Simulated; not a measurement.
# Molecular dynamics, with input and output: GeH$_{3}$F (part 5 of 5)

Continued. System: GeH$_{3}$F. Method: RKS PBE0/def2-SVP. It belongs to a series of runs on one base structure; here: dynamics from the last frame of an earlier run.

Geometry of the input (Å):
```
Ge -0.0229  -0.0856  0.0011
H  0.0696  -0.0271  1.4251
F  1.6141  0.0938  -0.6003
H  -0.8319  1.0857  -0.6841
H  -0.4267  -1.5009  -0.4468
```

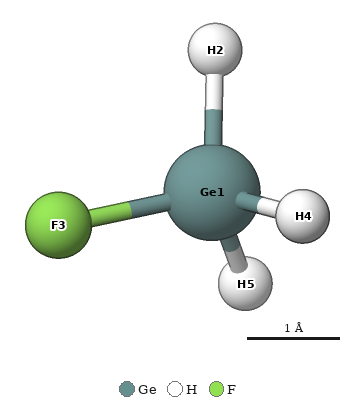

*The geometry at step 150 of the log (ball-and-stick view, seen at a tilt; atoms are numbered from 1 in the order of the input).*

Key numbers:

```csv
quantity,value
outcome,finished
mean temperature over the second half,631 K
trajectory,"150 steps, 37.5 fs"
ensemble,nvt_langevin
temperature in the input,1000.0 K
time step,0.25 fs
potential energy (last step),−59265.2397 eV
mean-field energy (last step),−59265.2397 eV
largest force (length of the vector) (last step),1.715 eV/Å
hardware,"1 thread of Arm Neoverse V2, 24 GiB of memory available, shared host"
wall time,3 min
peak memory,0.11 GiB
```

So short a trajectory is not equilibrated. The logged temperature at the start can lie below the typed one, since it is counted over all degrees of freedom. The mean temperature stays far from the 1000 K of the thermostat over the second half: the run isn't equilibrated.
